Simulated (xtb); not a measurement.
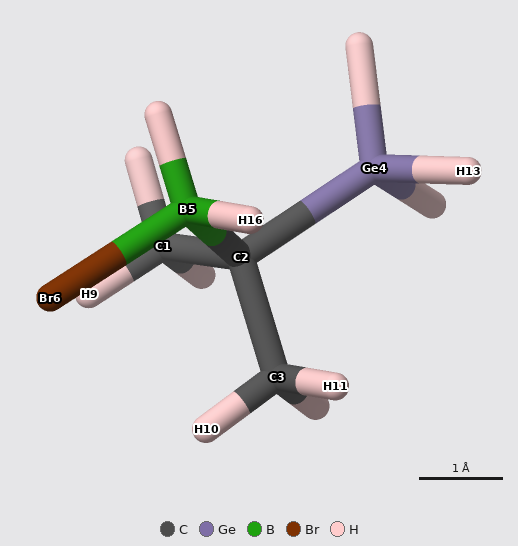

Figure 1. The starting structure (stick view, seen at a tilt; atoms are numbered from 1 in the order of the input). Sticks mark near contacts. Bond lengths as drawn: B–Br 2.04 Å, B–C 1.64 Å, B–H 1.21 Å, C–C 1.53 Å, C–Ge 2.00 Å, C–H 1.09 to 1.10 Å and Ge–H 1.52 to 1.53 Å.

## Molecular dynamics of C3H11BBrGe (charge −1) (part 1 of 2)

The run: molecular dynamics of C3H11BBrGe, charge −1. Method and program: GFN2-xTB (xtb 6.7.1).

The geometry was optimised with GFN2-xTB.

## Input (struc.tmol)
```
$coord
     -1.618644912048     -2.200945120090      1.175825389265  c
      0.059790934583     -0.045051070811      0.248385601821  c
      2.812536083064     -0.904366231462      0.343778976592  c
     -0.799750993203      0.567692625099     -3.374540632528  ge
     -0.423336446439      2.597693119956      1.793746934756  b
      0.431575652342      2.062522681462      5.505263529827  br
     -3.610151685746     -1.677188627389      1.047872033366  h
     -1.328269595738     -3.930460263870      0.068804928198  h
     -1.199598143912     -2.633106587531      3.148982922293  h
      3.369986392568     -1.297731621564      2.290631521965  h
      4.058338030724      0.567371371658     -0.390190650213  h
      3.117330009705     -2.628741320183     -0.767436676472  h
      0.731607469149      2.530267691829     -4.794991068625  h
     -0.427172590472     -1.778326769579     -5.033077663067  h
     -3.500264111599      1.296106457097     -3.999869904428  h
      0.946809480221      4.259442684906      1.032810916153  h
     -2.620804470460      3.214820980475      1.703966046575  h
$end
```

## File input.inp
```
$md
   temp=300
   time=0.2
   step=0.25
   dump=20
   hmass=1
   shake=0
   nvt=false
$end
```

Launch command:
```bash
xtb struc.tmol --gfn 2 -I input.inp --chrg -1 --md | tee xtb.out
```

## Output
```
* xtb version 6.7.1
   ID    Z sym.   atoms
    1    6 c      1-3
    2   32 ge     4
    3    5 b      5
    4   35 br     6
    5    1 h      7-17

           -------------------------------------------------
          |                Calculation Setup                |
           -------------------------------------------------

          program call               : xtb struc.tmol --gfn 2 -I input.inp --chrg -1 --md
          coordinate file            : struc.tmol
          omp threads                :                     1

           -------------------------------------------------
          |                 G F N 2 - x T B                 |
           -------------------------------------------------

      * Hamiltonian:
        H0-scaling (s, p, d)           1.850000    2.230000    2.230000
        zeta-weighting                 0.500000
      * Dispersion:
        s8                             2.700000
        a1                             0.520000
        a2                             5.000000
        s9                             5.000000
      * Repulsion:
        kExp                           1.500000    1.000000
        rExp                           1.000000
      * Coulomb:
        alpha                          2.000000
        third order                    shell-resolved
        anisotropic                    true
        a3                             3.000000
        a5                             4.000000
        cn-shift                       1.200000
        cn-exp                         4.000000
        max-rad                        5.000000

          ...................................................
          :                      SETUP                      :
          :.................................................:
          :  # basis functions                  47          :
          :  # atomic orbitals                  45          :
          :  # shells                           25          :
          :  # electrons                        38          :
          :  max. iterations                   250          :
          :  Hamiltonian                  GFN2-xTB          :
          :  restarted?                      false          :
          :  GBSA solvation                  false          :
          :  PC potential                    false          :
          :  electronic temp.          300.0000000     K    :
          :  accuracy                    1.0000000          :
          :  -> integral cutoff          0.2500000E+02      :
          :  -> integral neglect         0.1000000E-07      :
          :  -> SCF convergence          0.1000000E-05 Eh   :
          :  -> wf. convergence          0.1000000E-03 e    :
          :  Broyden damping             0.4000000          :
          :  net charge                         -1          :
          :  unpaired electrons                  0          :
          ...................................................

 iter      E             dE          RMSdq      gap      omega  full diag
   1    -19.4339586 -0.194340E+02  0.653E+00    5.38       0.0  T
   2    -19.6553416 -0.221383E+00  0.706E+00    5.86       1.0  T
   3    -19.7133930 -0.580514E-01  0.409E+00    5.62       1.0  T
   4    -19.6841490  0.292440E-01  0.346E+00    6.14       1.0  T
   5    -19.7200866 -0.359376E-01  0.137E+00    5.68       1.0  T
   6    -19.7246551 -0.456850E-02  0.661E-01    5.69       1.0  T
   7    -19.7255221 -0.866934E-03  0.569E-01    5.67       1.0  T
   8    -19.7261340 -0.611907E-03  0.271E-01    5.68       1.0  T
   9    -19.7264495 -0.315487E-03  0.946E-02    5.79       1.0  T
  10    -19.7264891 -0.395928E-04  0.246E-02    5.77       1.0  T
  11    -19.7264937 -0.464526E-05  0.113E-02    5.77       2.1  T
  12    -19.7264944 -0.737470E-06  0.585E-03    5.77       4.1  T
  13    -19.7264946 -0.107040E-06  0.158E-03    5.77      15.4  T
  14    -19.7264946 -0.583273E-08  0.783E-04    5.77      31.0  T
  15    -19.7264946 -0.303320E-08  0.393E-04    5.77      61.7  T

   *** convergence criteria satisfied after 15 iterations ***

         #    Occupation            Energy/Eh            Energy/eV
      -------------------------------------------------------------
         1        2.0000           -0.6423232             -17.4785
       ...           ...                  ...                  ...
        13        2.0000           -0.2977708              -8.1028
        14        2.0000           -0.2678742              -7.2892
        15        2.0000           -0.2540788              -6.9138
        16        2.0000           -0.2431402              -6.6162
        17        2.0000           -0.2318461              -6.3089
        18        2.0000           -0.2082961              -5.6680
        19        2.0000           -0.2080997              -5.6627 (HOMO)
        20                          0.0040042               0.1090 (LUMO)
        21                          0.0263762               0.7177
        22                          0.0355913               0.9685
        23                          0.1011611               2.7527
        24                          0.1577998               4.2940
       ...                                ...                  ...
        45                          1.4322912              38.9746
      -------------------------------------------------------------
                  HL-Gap            0.2121039 Eh            5.7716 eV
             Fermi-level           -0.1020477 Eh           -2.7769 eV

 SCC (total)                   0 d,  0 h,  0 min,  0.013 sec
 SCC setup                      ...        0 min,  0.000 sec (  0.849%)
 Dispersion                     ...        0 min,  0.000 sec (  0.665%)
 classical contributions        ...        0 min,  0.000 sec (  0.205%)
 integral evaluation            ...        0 min,  0.002 sec ( 14.484%)
 iterations                     ...        0 min,  0.007 sec ( 52.520%)
 molecular gradient             ...        0 min,  0.004 sec ( 30.335%)
 printout                       ...        0 min,  0.000 sec (  0.878%)

         :::::::::::::::::::::::::::::::::::::::::::::::::::::
         ::                     SUMMARY                     ::
         :::::::::::::::::::::::::::::::::::::::::::::::::::::
         :: total energy             -19.551393283231 Eh    ::
         :: gradient norm              0.000020558890 Eh/a0 ::
         :: HOMO-LUMO gap              5.771642094796 eV    ::
         ::.................................................::
         :: SCC energy               -19.726439777262 Eh    ::
         :: -> isotropic ES            0.135684086889 Eh    ::
         :: -> anisotropic ES         -0.008745130054 Eh    ::
         :: -> anisotropic XC         -0.020823651626 Eh    ::
         :: -> dispersion             -0.016828998129 Eh    ::
         :: repulsion energy           0.175046494031 Eh    ::
         :: add. restraining           0.000000000000 Eh    ::
         :: total charge              -1.000000000000 e     ::
         :::::::::::::::::::::::::::::::::::::::::::::::::::::

           -------------------------------------------------
          |                Property Printout                |
           -------------------------------------------------

    * Orbital Energies and Occupations

         #    Occupation            Energy/Eh            Energy/eV
      -------------------------------------------------------------
         1        2.0000           -0.6423232             -17.4785
       ...           ...                  ...                  ...
         7        2.0000           -0.3558197              -9.6823
         8        2.0000           -0.3443706              -9.3708
         9        2.0000           -0.3307612              -9.0005
        10        2.0000           -0.3239951              -8.8164
        11        2.0000           -0.3083875              -8.3917
        12        2.0000           -0.3073529              -8.3635
        13        2.0000           -0.2977708              -8.1028
        14        2.0000           -0.2678742              -7.2892
        15        2.0000           -0.2540788              -6.9138
        16        2.0000           -0.2431402              -6.6162
        17        2.0000           -0.2318461              -6.3089
        18        2.0000           -0.2082961              -5.6680
        19        2.0000           -0.2080997              -5.6627 (HOMO)
        20                          0.0040042               0.1090 (LUMO)
        21                          0.0263762               0.7177
        22                          0.0355913               0.9685
        23                          0.1011611               2.7527
        24                          0.1577998               4.2940
        25                          0.1600188               4.3543
        26                          0.1760353               4.7902
        27                          0.2357896               6.4162
        28                          0.2377353               6.4691
        29                          0.2464589               6.7065
        30                          0.2592808               7.0554
       ...                                ...                  ...
        45                          1.4322912              38.9746
      -------------------------------------------------------------
                  HL-Gap            0.2121039 Eh            5.7716 eV
             Fermi-level           -0.1020477 Eh           -2.7769 eV

     #   Z          covCN         q      C6AA      α(0)
     1   6 c        3.791    -0.066    21.776     6.646
     2   6 c        3.739    -0.087    22.236     6.728
     3   6 c        3.791    -0.066    21.776     6.646
     4  32 ge       3.778     0.133   169.000    23.333
     5   5 b        3.594     0.296    17.381     6.844
     6  35 br       0.857    -0.492   198.971    22.743
     7   1 h        0.924     0.005     2.978     2.699
     8   1 h        0.924    -0.014     3.319     2.849
     9   1 h        0.924     0.025     2.653     2.547
    10   1 h        0.924     0.025     2.653     2.547
    11   1 h        0.924     0.005     2.977     2.698
    12   1 h        0.924    -0.014     3.319     2.849
    13   1 h        0.934    -0.080     4.895     3.459
    14   1 h        0.929    -0.107     5.803     3.767
    15   1 h        0.934    -0.080     4.895     3.459
    16   1 h        0.922    -0.242    14.585     5.973
    17   1 h        0.922    -0.242    14.585     5.973

 Mol. C6AA /au·bohr⁶  :       4894.162183
 Mol. C8AA /au·bohr⁸  :     179584.129380
 Mol. α(0) /au        :        111.760445

Wiberg/Mayer (AO) data.
largest (>0.10) Wiberg bond orders for each atom

 ---------------------------------------------------------------------------
     #   Z sym  total        # sym  WBO       # sym  WBO       # sym  WBO
```

Timing: the xtb run behind this (17 atoms in its input) took 8.6 s (wall time) on one thread of Intel Xeon at 2.7 GHz. The host was shared, so the time is rough.
